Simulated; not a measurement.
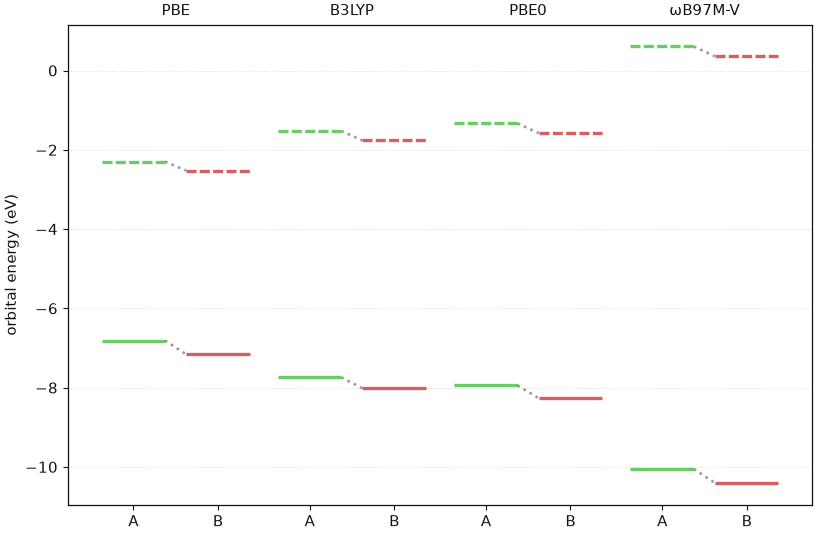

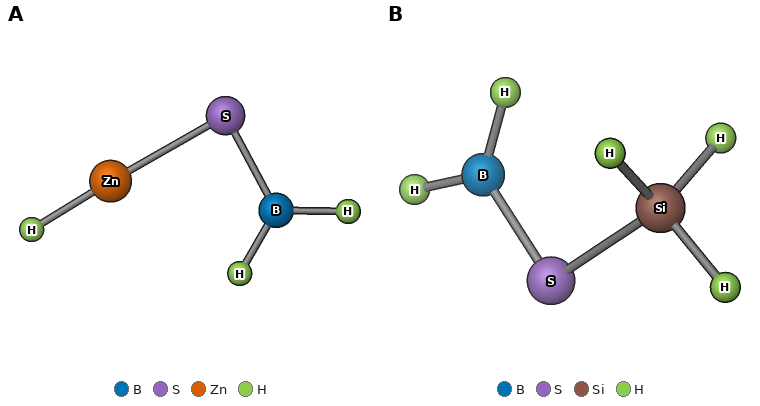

One change: A, ZnBH₃S (SMILES B[S][ZnH]), becomes B, BSiH₅S (SMILES BS[SiH3]). ZnH on S is replaced by SiH₃. HOMO (solid) and LUMO (dashed) computed in def2-TZVPP at PBE0-D4/def2-TZVP geometries, both minima by their frequencies, gas phase. Empty levels above zero depend strongly on the basis.

Q: What does the change do to HOMO and LUMO?

A: PBE: the HOMO falls by 0.35 eV, the LUMO falls by 0.23 eV, and the separation goes from 4.51 to 4.63 eV. B3LYP: the HOMO falls by 0.28 eV, the LUMO falls by 0.24 eV, and the separation goes from 6.22 to 6.26 eV. PBE0: the HOMO falls by 0.32 eV, the LUMO falls by 0.25 eV, and the separation goes from 6.61 to 6.69 eV. ωB97M-V: the HOMO falls by 0.35 eV, the LUMO falls by 0.25 eV, and the separation goes from 10.66 to 10.76 eV.

Q: Do the functionals agree on the effect?

A: They agree on the direction for both levels; the HOMO shift lies between −0.35 and −0.28 eV and the LUMO shift between −0.25 and −0.23 eV, while the separations themselves differ by up to 6.1 eV between functionals.
